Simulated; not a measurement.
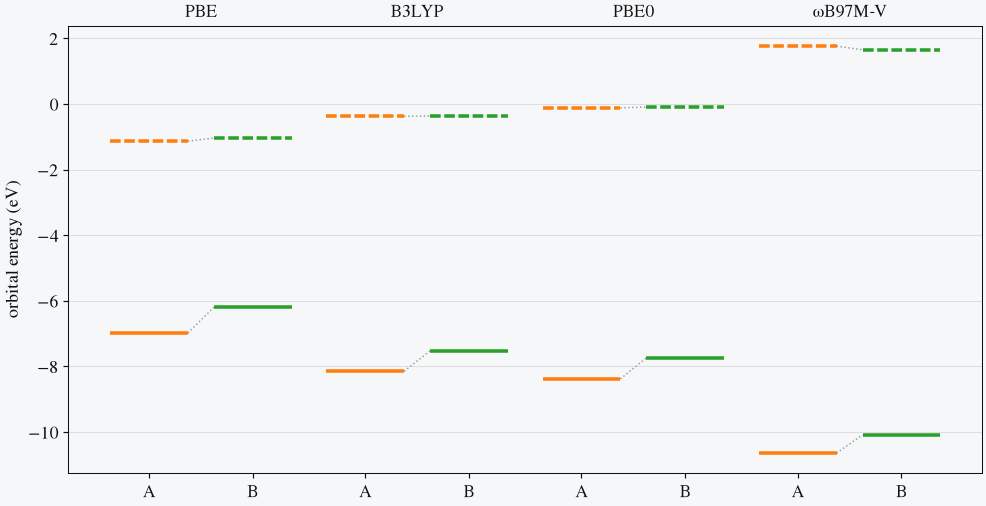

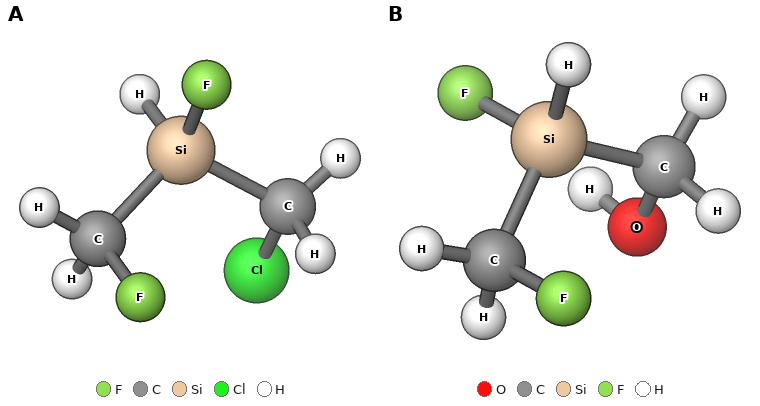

One change: A, C₂H₅ClF₂Si (SMILES FC[Si@@H](F)CCl), becomes B, C₂H₆F₂OSi (SMILES OC[Si@@H](F)CF). Cl on C is replaced by OH. HOMO (solid) and LUMO (dashed) computed in def2-TZVPP at PBE0-D4/def2-TZVP geometries, both minima by their frequencies, gas phase. Empty levels above zero depend strongly on the basis.

Q: What does the change do to HOMO and LUMO?

A: PBE: the HOMO rises by 0.78 eV, the LUMO rises by 0.10 eV, and the separation goes from 5.85 to 5.16 eV. B3LYP: the HOMO rises by 0.62 eV, the LUMO hardly moves, and the separation goes from 7.77 to 7.16 eV. PBE0: the HOMO rises by 0.64 eV, the LUMO rises by 0.02 eV, and the separation goes from 8.27 to 7.65 eV. ωB97M-V: the HOMO rises by 0.56 eV, the LUMO falls by 0.11 eV, and the separation goes from 12.40 to 11.74 eV.

Q: Do the functionals agree on the effect?

A: Not on every direction; the HOMO shift lies between 0.56 and 0.78 eV and the LUMO shift between −0.11 and 0.10 eV, while the separations themselves differ by up to 6.6 eV between functionals.

Caveats: one conformer of each flexible molecule.
